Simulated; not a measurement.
## Bismuthene bilayer (AA) in a perpendicular field

What dipole does a perpendicular field induce in the bismuthene bilayer (AA), and does the gap follow? A positive field points along +c.

Method: plane-wave DFT, PBE-D3(BJ), built-in PAW, in the first sound run; inputs show where later runs differ.

## Step 1: The structure

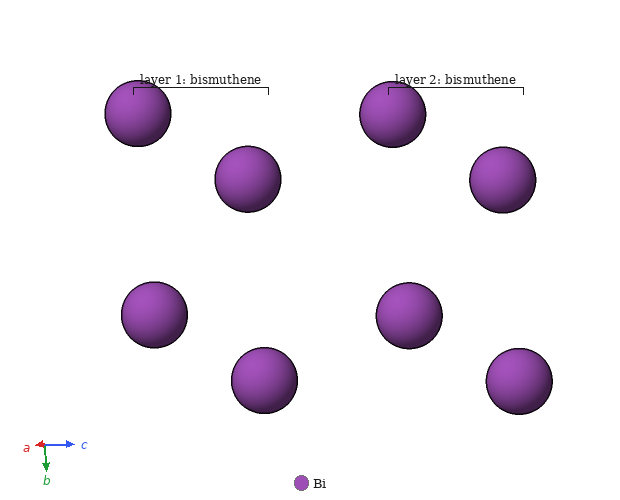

The cell as given, from the side, with the c axis across the page (bismuth purple). 1×2×1 cells are drawn.

The cell holds 4 atoms: 4 Bi. Cell: a = 4.340 Å, b = 4.340 Å, c = 24.480 Å, α = 90.0°, β = 90.0°, γ = 120.0°. Regions: layer 1: bismuthene, 2 atoms (2 Bi); layer 2: bismuthene, 2 atoms (2 Bi). Vacuum lies along c.

## Step 2: Relaxation

The starting cell is a guess, so the in-plane lattice and the atoms are relaxed first, with the slab cut off from its images along the normal. The program lengthens the vector along the normal by itself, so c and the volume that it reports differ from the typed ones.

Input file input.yaml:

```yaml
crystal:
  lattice:
    - [4.34, 0.0, 0.0]
    - [-2.17, 3.7585502524, 0.0]
    - [0.0, 0.0, 24.48]
  atoms:
    - { symbol: Bi, position: [0.6666666667, 0.3333333333, 0.3676470588] }
    - { symbol: Bi, position: [0.3333333333, 0.6666666667, 0.4387254902] }
    - { symbol: Bi, position: [0.6666666667, 0.3333333333, 0.5612745098] }
    - { symbol: Bi, position: [0.3333333333, 0.6666666667, 0.6323529412] }
  periodic: [true, true, false]
kpoints:
  mp_grid: { grid: [12, 12, 1] }
hamiltonian:
  xc: pbe
  dispersion: d3bj
scf:
  occupations: { method: fermi_dirac, width: 0.05 }
  convergence: { dr2_threshold: 1.0e-09 }
relax:
  f_tol: 0.004
  max_steps: 90
  cell: {}
output:
  write_potential: true
  write_density: true
  volumetric_format: npy
```

The run is started by

```console
$ dft run input.yaml --threads 4 --pin off --max-ram 6144MiB --backend cpu --events-out ev --progress --plain --runs-dir out
```

Numbers of over 12 decimals in the logs are rounded to 6 here.

Log:

```text
Warning: crystal.periodic: the lattice vector that does not repeat stood 0.000° off the slab's normal, 24.480 Å along it as the deck builds it. The run solves the slab on a vector along the normal, 36.760 Å long, with every atom where it was (on the deck's vector they left 18.00 Å outside them, and the widest stretch free of ions among them is 3.00 Å). A fractional position that the run reports is one of the run's ce [...]
Warning: relax.cell: scf.convergence.dr2_threshold = 1e-9 eV is looser than the 1.4728061078e-10 eV advised for a relaxation that steers and ends on the stress (1e-10 eV for each atom of the cell: 4, times the square of relax.cell.stress_2d_tol = 0.05 N/m over 16.5 Å (the atoms' height at the walk's start and 5 Å past either face), 3.034e-2 GPa, over a crystal's default 0.05). What an SCF threshold leaves in a stress goes as its square root, and in the free energy as the threshold itself, and one threshold admits the most on a small cell: [figures from the program's tests cut] Set scf.convergence.dr2_threshold to 1.4728061078e-10 eV or tighter. [rest of the remark cut]
crystal.periodic: the lattice vector that does not repeat stood 0.000° off the slab's normal, 24.480 Å along it as the deck builds it. The run solves the slab on a vector along the normal, 36.760 Å long, with every atom where it was (on the deck's vector they left 18.00 Å outside them, and the widest stretch free of ions among them is 3.00 Å). A fractional position that the run reports is one of the run's cell, which [...]
Engine: dft, aarch64-unknown-linux-gnu
Pseudopotentials: kind: paw
Pseudopotential: Bi, paw, valence charge 15, recommended cutoff 420 eV (normal), Bi.paw
Functional definition: PBE
  parameter kappa = 0.804
  parameter beta = 0.066725
  exchange = pbe_x(kappa = kappa, mu = beta*pi^2/3)
  correlation = pbe_c(beta = beta)
Crystal: 4 atoms, lattice volume = 599.633 Å³
Basis set: ecut = 420 eV, 11829 PW (Γ), exchange–correlation on 60×60×500 points (8 copies of the dense FFT grid, shifted against one another)
Bands: 36, of which v1, the nominal top of the filled ones, is band 30 counted from 1 (29 counted from 0)
Symmetry: 12 space group operations
Space group: P-3m1 (ITA 164), of the structure as read, at distance tolerance 8.4e-5 Å
k-points: 19 of 144
Non-local potential: Bi, projectors of the file, l = 0: 2, l = 1: 2, l = 2: 2, l = 3: 2
PAW form: soft (Blöchl's): semilocal exchange-correlation on the pseudo side does not see the compensation charge
PAW one-centre angular grid: Bi, 590 points (default); XC on 64 Gauss nodes
Initial density: superposition of atomic densities (neutral atoms: chi_scale 0, normalization atom), corrected by the library's trained network
Initial wavefunctions: pseudopotential atomic-orbital guess
Functional: x = pbe(κ = 0.804, μ = 0.219515), c = pbe(β = 0.066725)
SCF iter   1: F=—  HF=-49587.070886 eV  |F-HF|=—  |Δ(HF+E_count)|=         —  Δρ=6.79e-4  dr2=9.36e-3  ethr=1.77e-3  ⟨swp⟩=15.0  Hψ=4653  notcnv=0
preconditioner: auto → LDOS  [insulator: Δε(μ)=0.269 eV  Ē_g=7.622 eV  σ=0.050 eV  W_gap=0.80  n_scr=74 (ndim 8)  ℏωp=6.8 eV  f_vac=0.711  D(μ)=0.12/eV (n_scr^D=2)  ε∞_Penn≈1.8  β→1.0]
SCF iter   2: F=—  HF=-49587.084466 eV  |F-HF|=—  |Δ(HF+E_count)|=   1.36e-2  Δρ=1.10e-3  dr2=9.97e-2  ethr=1.56e-5  ⟨swp⟩=3.5  Hψ=1746  notcnv=0  defer=13
SCF iter   3: F=—  HF=-49587.074647 eV  |F-HF|=—  |Δ(HF+E_count)|=   9.82e-3  Δρ=3.04e-4  dr2=5.73e-3  ethr=1.56e-5  ⟨swp⟩=3.2  Hψ=1486  notcnv=0  defer=13
SCF iter   4: F=—  HF=-49587.074048 eV  |F-HF|=—  |Δ(HF+E_count)|=   5.99e-4  Δρ=6.00e-5  dr2=4.47e-5  ethr=9.55e-6  ⟨swp⟩=2.3  Hψ=816  notcnv=0  defer=13
SCF iter   5: F=—  HF=-49587.074024 eV  |F-HF|=—  |Δ(HF+E_count)|=   2.36e-5  Δρ=1.35e-5  dr2=5.19e-6  ethr=7.45e-8  ⟨swp⟩=3.9  Hψ=1813  notcnv=0  defer=13
SCF iter   6: F=—  HF=-49587.074089 eV  |F-HF|=—  |Δ(HF+E_count)|=   6.48e-5  Δρ=3.30e-6  dr2=1.06e-7  ethr=8.65e-9  ⟨swp⟩=2.8  Hψ=1106  notcnv=0  defer=11
SCF iter   7: F=—  HF=-49587.074089 eV  |F-HF|=—  |Δ(HF+E_count)|=   6.05e-8  Δρ=8.38e-7  dr2=9.36e-9  ethr=1.77e-10  ⟨swp⟩=3.2  Hψ=1506  notcnv=0  defer=11
SCF iter   8: F=-49587.074089 eV  HF=-49587.074089 eV  |F-HF|=2.52e-9  |Δ(HF+E_count)|=   1.83e-8  Δρ=2.46e-7  dr2=4.55e-10  ethr=1.67e-12  ⟨swp⟩=12.6  Hψ=5846  notcnv=0
SCF 1 converged in 8 iterations: F = -49587.074089 eV  dr2 = 4.55e-10
  greatest PAW one-centre occupation: 0.987 electrons in one spin orbital (limit 2), on the Bi atom at site 2 (counted from 0), in its partial waves of l = 2
relax step   1: F+E_penalty+E_count = -49587.07408891 eV  Δ(F+E_penalty+E_count) = +0.000e0 eV  max|allowed force component| = 9.492e-2 eV/Å  Δτ_max = 0.0000 Å  P = -0.774 N/m  Ω = 599.633 Å³  fix = [c, alpha, beta]  reactions: c +0.000 N/m  (8 SCF iters, accepted)
Crystal: 4 atoms, lattice volume = 592.118 Å³
Basis set: ecut = 420 eV, 11493 PW (Γ), exchange–correlation on 60×60×500 points (8 copies of the dense FFT grid, shifted against one another)
Initial density: handed on by an earlier stage of this run
Initial wavefunctions: those handed on with the density
iter 1 solved again at ethr=2.26e-5 eV; its pass at ethr=3.10e-3 eV (dr2=1.35e-2 eV) is discarded
SCF iter   1: F=—  HF=-49587.078164 eV  |F-HF|=—  |Δ(HF+E_count)|=         —  Δρ=1.80e-3  dr2=1.52e-2  ethr=2.26e-5  ⟨swp⟩=3.1  Hψ=4773  notcnv=0
preconditioner: auto → LDOS  [insulator: Δε(μ)=0.242 eV  Ē_g=7.726 eV  σ=0.050 eV  W_gap=0.75  n_scr=74 (ndim 8)  ℏωp=6.8 eV  f_vac=0.716  D(μ)=0.18/eV (n_scr^D=2)  ε∞_Penn≈1.8  β→1.0]
SCF iter   2: F=—  HF=-49587.084039 eV  |F-HF|=—  |Δ(HF+E_count)|=   5.88e-3  Δρ=8.91e-4  dr2=6.00e-2  ethr=2.26e-5  ⟨swp⟩=3.9  Hψ=1581  notcnv=0  recentre
SCF iter   3: F=—  HF=-49587.079061 eV  |F-HF|=—  |Δ(HF+E_count)|=   4.98e-3  Δρ=9.05e-4  dr2=1.91e-2  ethr=2.26e-5  ⟨swp⟩=3.8  Hψ=1402  notcnv=0
SCF iter   4: F=—  HF=-49587.077412 eV  |F-HF|=—  |Δ(HF+E_count)|=   1.65e-3  Δρ=9.41e-5  dr2=6.51e-5  ethr=2.26e-5  ⟨swp⟩=2.1  Hψ=785  notcnv=0
SCF iter   5: F=—  HF=-49587.077401 eV  |F-HF|=—  |Δ(HF+E_count)|=   1.05e-5  Δρ=1.68e-5  dr2=5.90e-6  ethr=1.09e-7  ⟨swp⟩=3.5  Hψ=1435  notcnv=0
SCF iter   6: F=—  HF=-49587.077423 eV  |F-HF|=—  |Δ(HF+E_count)|=   2.15e-5  Δρ=7.47e-6  dr2=4.24e-7  ethr=9.84e-9  ⟨swp⟩=3.5  Hψ=1311  notcnv=0
SCF iter   7: F=—  HF=-49587.077478 eV  |F-HF|=—  |Δ(HF+E_count)|=   5.51e-5  Δρ=1.31e-6  dr2=2.61e-8  ethr=7.06e-10  ⟨swp⟩=3.1  Hψ=1375  notcnv=0
SCF iter   8: F=—  HF=-49587.077478 eV  |F-HF|=—  |Δ(HF+E_count)|=   1.86e-8  Δρ=4.37e-7  dr2=3.05e-9  ethr=4.35e-11  ⟨swp⟩=3.1  Hψ=1335  notcnv=0
SCF iter   9: F=-49587.077478 eV  HF=-49587.077478 eV  |F-HF|=2.18e-10  |Δ(HF+E_count)|=   1.59e-9  Δρ=1.03e-7  dr2=8.84e-11  ethr=1.67e-12  ⟨swp⟩=12.0  Hψ=5531  notcnv=0
SCF 2 converged in 9 iterations: F = -49587.077478 eV  dr2 = 8.84e-11
relax step   2: F+E_penalty+E_count = -49587.07747814 eV  Δ(F+E_penalty+E_count) = -3.389e-3 eV  max|allowed force component| = 1.313e-1 eV/Å  Δτ_max = 0.0901 Å  P = +0.080 N/m  Ω = 592.118 Å³  energy of the carried Pulay correction = +3.235e-4 eV  fix = [c, alpha, beta]  reactions: c +0.000 N/m  (9 SCF iters, accepted)
Crystal: 4 atoms, lattice volume = 589.629 Å³
Basis set: ecut = 420 eV, 11481 PW (Γ), exchange–correlation on 60×60×500 points (8 copies of the dense FFT grid, shifted against one another)
iter 1 solved again at ethr=1.03e-5 eV; its pass at ethr=3.10e-3 eV (dr2=6.17e-3 eV) is discarded
SCF iter   1: F=—  HF=-49587.083462 eV  |F-HF|=—  |Δ(HF+E_count)|=         —  Δρ=1.09e-3  dr2=5.36e-3  ethr=1.03e-5  ⟨swp⟩=4.1  Hψ=4918  notcnv=0
preconditioner: auto → LDOS  [insulator: Δε(μ)=0.249 eV  Ē_g=7.675 eV  σ=0.050 eV  W_gap=0.83  n_scr=74 (ndim 8)  ℏωp=6.8 eV  f_vac=0.711  D(μ)=0.15/eV (n_scr^D=2)  ε∞_Penn≈1.8  β→1.0]
SCF iter   2: F=—  HF=-49587.084561 eV  |F-HF|=—  |Δ(HF+E_count)|=   1.10e-3  Δρ=4.73e-4  dr2=1.23e-2  ethr=8.94e-6  ⟨swp⟩=3.2  Hψ=1529  notcnv=0  recentre
SCF iter   3: F=—  HF=-49587.083640 eV  |F-HF|=—  |Δ(HF+E_count)|=   9.21e-4  Δρ=4.67e-4  dr2=6.66e-3  ethr=8.94e-6  ⟨swp⟩=3.3  Hψ=1405  notcnv=0
SCF iter   4: F=—  HF=-49587.083033 eV  |F-HF|=—  |Δ(HF+E_count)|=   6.06e-4  Δρ=6.49e-5  dr2=6.63e-5  ethr=8.94e-6  ⟨swp⟩=2.1  Hψ=756  notcnv=0
SCF iter   5: F=—  HF=-49587.083055 eV  |F-HF|=—  |Δ(HF+E_count)|=   2.20e-5  Δρ=1.31e-5  dr2=1.21e-6  ethr=1.10e-7  ⟨swp⟩=3.1  Hψ=1370  notcnv=0
SCF iter   6: F=—  HF=-49587.083106 eV  |F-HF|=—  |Δ(HF+E_count)|=   5.05e-5  Δρ=4.74e-6  dr2=1.07e-7  ethr=2.02e-9  ⟨swp⟩=3.4  Hψ=1459  notcnv=0
SCF iter   7: F=—  HF=-49587.083106 eV  |F-HF|=—  |Δ(HF+E_count)|=   1.36e-7  Δρ=9.36e-7  dr2=6.73e-9  ethr=1.78e-10  ⟨swp⟩=3.4  Hψ=1436  notcnv=0
SCF iter   8: F=-49587.083106 eV  HF=-49587.083106 eV  |F-HF|=4.66e-10  |Δ(HF+E_count)|=   6.39e-9  Δρ=2.37e-7  dr2=6.63e-10  ethr=1.67e-12  ⟨swp⟩=12.3  Hψ=5839  notcnv=0
SCF 3 converged in 8 iterations: F = -49587.083106 eV  dr2 = 6.63e-10
relax step   3: F+E_penalty+E_count = -49587.08310607 eV  Δ(F+E_penalty+E_count) = -5.628e-3 eV  max|allowed force component| = 3.722e-2 eV/Å  Δτ_max = 0.0604 Å  P = -0.120 N/m  Ω = 589.629 Å³  energy of the carried Pulay correction = +4.315e-4 eV  fix = [c, alpha, beta]  reactions: c -0.000 N/m  (8 SCF iters, accepted)
[...]
relax step   4: F+E_penalty+E_count = -49587.08336017 eV  Δ(F+E_penalty+E_count) = -2.541e-4 eV  max|allowed force component| = 9.958e-3 eV/Å  Δτ_max = 0.0038 Å  P = -0.044 N/m  Ω = 588.977 Å³  energy of the carried Pulay correction = +4.599e-4 eV  fix = [c, alpha, beta]  reactions: c -0.000 N/m  (7 SCF iters, accepted)
[...]
relax step   5: F+E_penalty+E_count = -49587.08342014 eV  Δ(F+E_penalty+E_count) = -5.998e-5 eV  max|allowed force component| = 3.084e-3 eV/Å  Δτ_max = 0.0030 Å  P = -0.002 N/m  Ω = 588.285 Å³  energy of the carried Pulay correction = +4.900e-4 eV  fix = [c, alpha, beta]  reactions: c -0.000 N/m  (7 SCF iters, accepted)
Initial wavefunctions: pseudopotential atomic-orbital guess (no wavefunctions were taken with the density)
iter 1 solved again at ethr=7.30e-8 eV; its pass at ethr=3.10e-3 eV (dr2=4.38e-5 eV) is discarded
SCF iter   1: F=—  HF=-49587.083299 eV  |F-HF|=—  |Δ(HF+E_count)|=         —  Δρ=1.28e-5  dr2=1.82e-7  ethr=7.30e-8  ⟨swp⟩=6.7  Hψ=7696  notcnv=0
SCF iter   2: F=—  HF=-49587.082911 eV  |F-HF|=—  |Δ(HF+E_count)|=   3.88e-4  Δρ=2.74e-6  dr2=2.96e-8  ethr=3.03e-10  ⟨swp⟩=3.8  Hψ=1920  notcnv=0
SCF iter   3: F=—  HF=-49587.082911 eV  |F-HF|=—  |Δ(HF+E_count)|=   8.54e-9  Δρ=9.20e-7  dr2=2.61e-8  ethr=4.94e-11  ⟨swp⟩=2.8  Hψ=1344  notcnv=0
SCF iter   4: F=—  HF=-49587.082911 eV  |F-HF|=—  |Δ(HF+E_count)|=   2.10e-9  Δρ=4.92e-7  dr2=1.09e-8  ethr=4.35e-11  ⟨swp⟩=2.9  Hψ=1088  notcnv=0
SCF iter   5: F=—  HF=-49587.082911 eV  |F-HF|=—  |Δ(HF+E_count)|=  7.71e-10  Δρ=2.11e-7  dr2=1.57e-9  ethr=1.82e-11  ⟨swp⟩=1.7  Hψ=759  notcnv=0
SCF iter   6: F=-49587.082911 eV  HF=-49587.082911 eV  |F-HF|=1.38e-10  |Δ(HF+E_count)|=  1.38e-10  Δρ=4.24e-8  dr2=9.61e-11  ethr=1.67e-12  ⟨swp⟩=16.6  Hψ=6077  notcnv=0
SCF 6 converged in 6 iterations: F = -49587.082911 eV  dr2 = 9.61e-11
relax step   6: F+E_penalty+E_count = -49587.08291114 eV  Δ(F+E_penalty+E_count) = +5.090e-4 eV  max|allowed force component| = 3.044e-3 eV/Å  Δτ_max = 0.0000 Å  P = -0.001 N/m  Ω = 588.285 Å³  fix = [c, alpha, beta]  reactions: c -0.000 N/m  stress off target by 6.98e-4 N/m on what of the cell is left free  SCF on the basis re-selected at this cell (its energy is not comparable with the rows above)  (6 SCF iters)
basis re-selected at this cell: Δ(F+E_penalty+E_count) = +5.090e-4 eV, ΔP = +0.001 N/m vs the last step (what re-selecting the basis moved, of the pressure what is left beyond the Pulay correction that the steps carried, after the strain that the cell walked since its last selection, with what the two solves' SCF thresholds leave and, on support functions, any second-order correction that the steps lacked; it is no m [...]
SCF converged after 6 iterations
Free energy (F): -49587.082911 eV
Harris-Foulkes:  -49587.082911 eV  (|F-HF|=1.38e-10)
Internal energy: -49587.081087 eV  (E = F + TS)
E sigma→0 (E₀):  -49587.081999 eV
Entropy (-TS):   -0.001824 eV (-0.456 meV/atom)
Fermi energy:    -3.868164 eV
--- Per-component energies (eV) ---
  E_band       = -1253.159199
  E_kinetic    = 1209.657791
  E_local      = -133927.112516  (includes V_loc(G=0)·N_el)
  E_nonlocal   = 2236.968608
  E_hartree    = 65473.208643
  E_xc         = -603.380542
  E_vxc        = -574.644414  (∫ρ·V_xc dr)
  E_paw        = -42653.021806  (= ΣΔE_a)
  E_vpaw       = -1144.446246  (= ΣTr[D̂ρ^β])
  E_aug_tail   = -0.001744  (compensation charges beyond the density's cutoff)
  E_ewald      = 58677.857842
  E_disp       = -1.257364  (pairwise vdW)
  E_smearing   = -0.001824  (= −TS)
  E_closure    = 0.000000  (closes the sum)
  Σ components = -49587.082911   (vs F -49587.082911, Δ=0.00e0)
--- Forces (eV/Å), atoms counted from 1 ---
  atom   1  Bi     0.00000000    -0.00000000     0.00304408
  atom   2  Bi     0.00000000     0.00000000    -0.00246421
  atom   3  Bi     0.00000000    -0.00000000     0.00246421
  atom   4  Bi     0.00000000     0.00000000    -0.00304408
  max |Σ_I F_I| component: 2.89e-18 eV/Å
--- 2D stress c σ (N/m, compression-positive) ---
       -0.000698      -0.000000      -0.000000
       -0.000000      -0.000698       0.000000
       -0.000000       0.000000      -0.000000
  P = ½ c Tr σ = -0.0007 N/m
--- Band table (eV; the first three rows and the last of 19) ---
  k-point 0: bands = [... 26 lower, -4.3268, -4.3268, -4.0161, -4.0161, -3.7651, -1.9877, -1.7354, -1.7354, ... 2 higher]
  k-point 1: bands = [... 26 lower, -4.8533, -4.4925, -4.1641, -4.0730, -2.9481, -2.3729, -1.8694, -1.6556, ... 2 higher]
  k-point 2: bands = [... 26 lower, -5.2197, -4.8610, -4.5011, -4.3175, -3.1389, -2.3015, -1.9298, -1.5279, ... 2 higher]
  k-point 18: bands = [... 26 lower, -6.9054, -6.9054, -5.6994, -5.6994, -3.5960, -2.2028, -1.7780, -1.7780, ... 2 higher]
  the weakly bound empty levels are not read free of the cell's end (no_gap_told)
--- Relaxed structure (5 steps of the walk, 5 accepted, 1 SCFs on fresh bases) ---
  F+E_penalty+E_count = -49587.08291114 eV   max|allowed force component| = 3.044e-3 eV/Å   (the final SCF, on the basis selected at the relaxed cell)
  cell:  # Å, volume = 588.2846 Å³
    - [4.298735, 0.0, 0]
    - [-2.149368, 3.722814, 0]
    - [0, 0, 36.760000002304]
  atoms:
    - { symbol: Bi, position: [0.666667, 0.333333, 0.245526] }
    - { symbol: Bi, position: [0.333333, 0.666667, 0.293053] }
    - { symbol: Bi, position: [0.666667, 0.333333, 0.372888] }
    - { symbol: Bi, position: [0.333333, 0.666667, 0.420416] }
```

Elapsed: 41 s, on 4 threads of Arm Neoverse V2, shared host; peak memory 1.1 GiB; 2.6 min of CPU time.

Step by step:

```csv
step,energy less that of the first step (eV),largest force component (eV/Å),volume (Å³)
1,0.0000,0.0949,599.63
2,-0.0034,0.1313,592.12
3,-0.0090,0.0372,589.63
4,-0.0093,0.0100,588.98
5,-0.0093,0.0031,588.28
6*,-0.0088,0.0030,588.28
```

Relaxation steps marked * repeat the geometry before them on a plane-wave basis chosen anew for their cell, so energy and pressure can jump there.

Forces are held to the 12 operations that the run works with; a distortion that breaks them can't arise in this run.

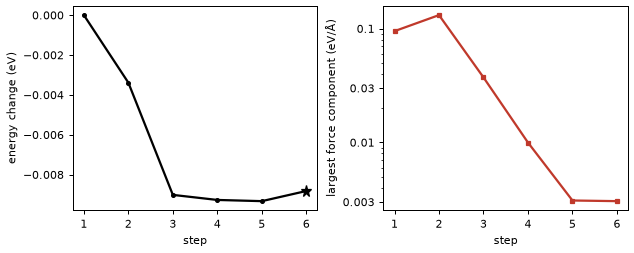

Energy and largest force along the relaxation. Stars mark steps on a basis chosen anew.

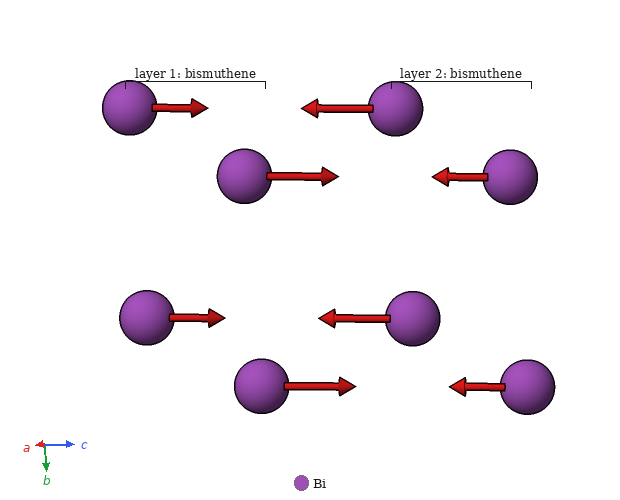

Displacements in the relaxation, exaggerated, measured against the changing cell; the longest in the cell stands for 0.03 Å. 1×2×1 cells are drawn.

```csv
cell as run,before,after,change
a (Å),4.340,4.299,-1.0 %
b (Å),4.340,4.299,-1.0 %
```

The atoms that moved most (Å, along periodic axes as changes of fractional coordinates times the final cell, across vacuum about the mean position):

```csv
atom,dx,dy,dz,length
Bi2,0.000,0.000,0.033,0.033
Bi3,0.000,0.000,-0.033,0.033
Bi4,0.000,0.000,-0.026,0.026
Bi1,0.000,0.000,0.026,0.026
```

Final coordinates:

```cif
data_structure
_symmetry_space_group_name_H-M 'P 1'
_symmetry_Int_Tables_number 1
_cell_length_a 4.2987
_cell_length_b 4.2987
_cell_length_c 36.7600
_cell_angle_alpha 90.000
_cell_angle_beta 90.000
_cell_angle_gamma 120.000
_cell_volume 588.28
loop_
_atom_site_label
_atom_site_type_symbol
_atom_site_fract_x
_atom_site_fract_y
_atom_site_fract_z
_atom_site_occupancy
Bi1 Bi 0.66667 0.33333 0.24553 1
Bi2 Bi 0.33333 0.66667 0.29305 1
Bi3 Bi 0.66667 0.33333 0.37289 1
Bi4 Bi 0.33333 0.66667 0.42042 1
```

Numbers from this step:

| Quantity | Value |
| --- | --- |
| energy at zero smearing | -49587.0820 eV |

The lattice constant a goes from 4.340 to 4.299 Å.

(Continued in part 2 of 4.)

[Logs are printed without paths, hosts, clocks, repeated set-up lines and the standing remarks that a program may print on its own settings, such as how far it seeks lower states.]

[Hosts, paths, dates, database ids (printed as entryN), source tags and the programs' standing remarks are cut or masked in the printed files.]

[Maps of the electrostatic potential energy from the program leave out the sawtooth potential of an applied field or a dipole correction, so their vacuum need not be flat; planar profiles and work functions include it.]
